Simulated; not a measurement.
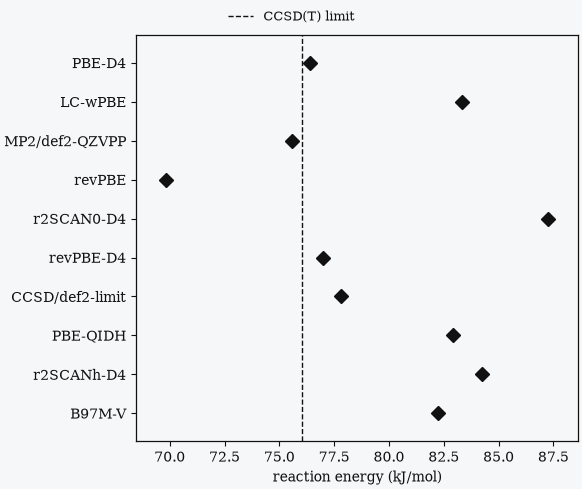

Electronic reaction energy of CH₅Sb ([CH3][SbH2]) + SiN₃H₆Cl (N[Si](N)(N)Cl) → CH₆NSb ([CH3][SbH][NH2]) + SiN₂H₅Cl (N[SiH](N)Cl) (SMILES in brackets) at several levels (functionals in def2-TZVPP unless a basis is named), isolated molecules at PBE0-D4 triple-zeta geometries, minima by their frequencies, no zero-point or thermal terms. The line is frozen-core CCSD(T) at the basis limit (MP2 extrapolated from triple and quadruple zeta, plus CCSD(T) less MP2 in a smaller set). PBE-QIDH holds a correlation term that converges slowly with the basis, so part of the distance to the limit is basis error. No dispersion term is added to LC-wPBE, revPBE and PBE-QIDH. The distance of MP2/def2-QZVPP to the limit includes basis error. Core potentials past Kr.

What range do the values span, the line included?

From 69.8 kJ/mol (revPBE) to 87.3 kJ/mol (r2SCAN0-D4).

Give the values.

```tsv
level	kJ/mol	less CCSD(T) limit
PBE-D4	76.4	0.4
LC-wPBE	83.4	7.3
MP2/def2-QZVPP	75.6	−0.4
revPBE	69.8	−6.2
r2SCAN0-D4	87.3	11.2
revPBE-D4	77.0	1.0
CCSD/def2-limit	77.8	1.8
PBE-QIDH	82.9	6.9
r2SCANh-D4	84.2	8.2
B97M-V	82.2	6.2
CCSD(T) limit	76.0	0.0
```

Caveats: outer-core shells are correlated without core-valence functions, which makes the correlated values less sure; spin-orbit coupling is left out, and with Sb it can shift these values.
